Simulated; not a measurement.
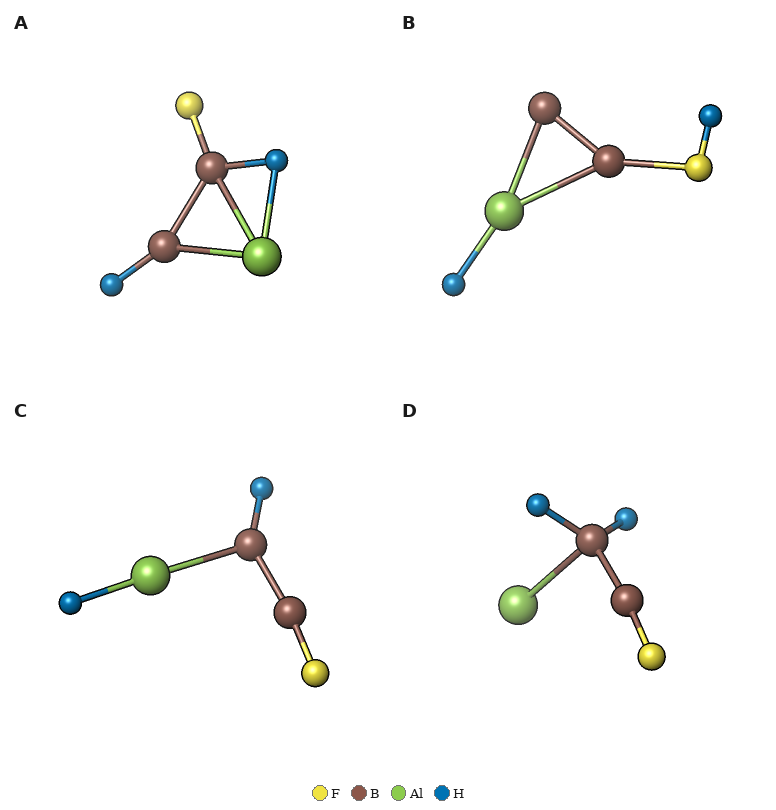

4 stationary structures of one formula. Geometries: PBE0-D4/def2-TZVP. Electronic energies: RHF-CCSD(T) (frozen core)/def2-TZVPP, without zero-point energy. No frequency run is at hand to confirm each as a minimum.

Question: Which is lowest in energy, and by how much?

Answer: D is lowest (Cs); A lies 51.9 kJ/mol above it (Cs), C lies 61.4 kJ/mol above it (Cs), B lies 447.8 kJ/mol above it (Cs).

Run times: 4 timed runs behind this (CCSD(T)/def2-TZVPP; inputs of 6 atoms) needed 19 to 24 s of wall time each, on 2 threads of Arm Neoverse V1. The hosts were shared, so the times are rough. The program was a development build.
